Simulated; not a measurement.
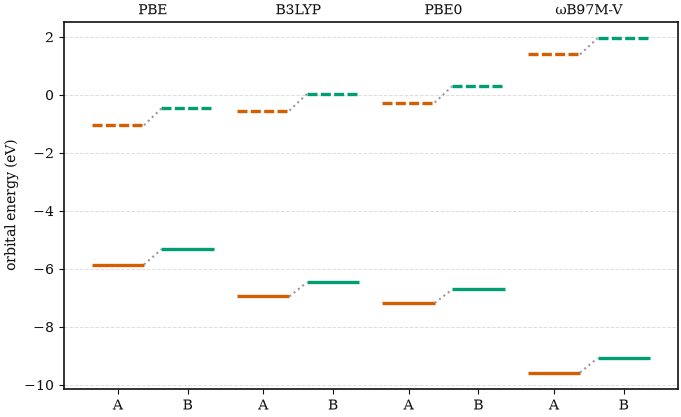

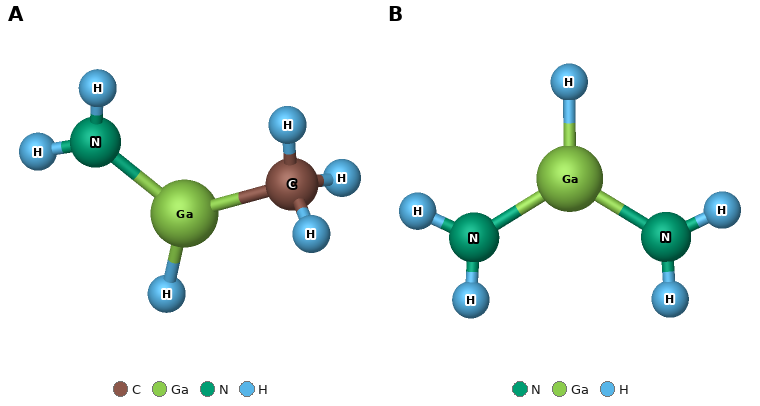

One change: A, CH₆GaN (SMILES [CH3][GaH][NH2]), becomes B, GaN₂H₅ (SMILES [NH2][GaH][NH2]). CH₃ on Ga is replaced by NH₂. HOMO (solid) and LUMO (dashed) computed in def2-TZVPP at PBE0-D4/def2-TZVP geometries, both minima by their frequencies, gas phase. Empty levels above zero depend strongly on the basis.

> What does the change do to HOMO and LUMO?

PBE: the HOMO rises by 0.53 eV, the LUMO rises by 0.58 eV, and the separation goes from 4.80 to 4.86 eV. B3LYP: the HOMO rises by 0.48 eV, the LUMO rises by 0.57 eV, and the separation goes from 6.41 to 6.50 eV. PBE0: the HOMO rises by 0.47 eV, the LUMO rises by 0.56 eV, and the separation goes from 6.92 to 7.01 eV. ωB97M-V: the HOMO rises by 0.50 eV, the LUMO rises by 0.55 eV, and the separation goes from 10.97 to 11.03 eV.

> Do the functionals agree on the effect?

They agree on the direction for both levels; the HOMO shift lies between 0.47 and 0.53 eV and the LUMO shift between 0.55 and 0.58 eV, while the separations themselves differ by up to 6.2 eV between functionals.
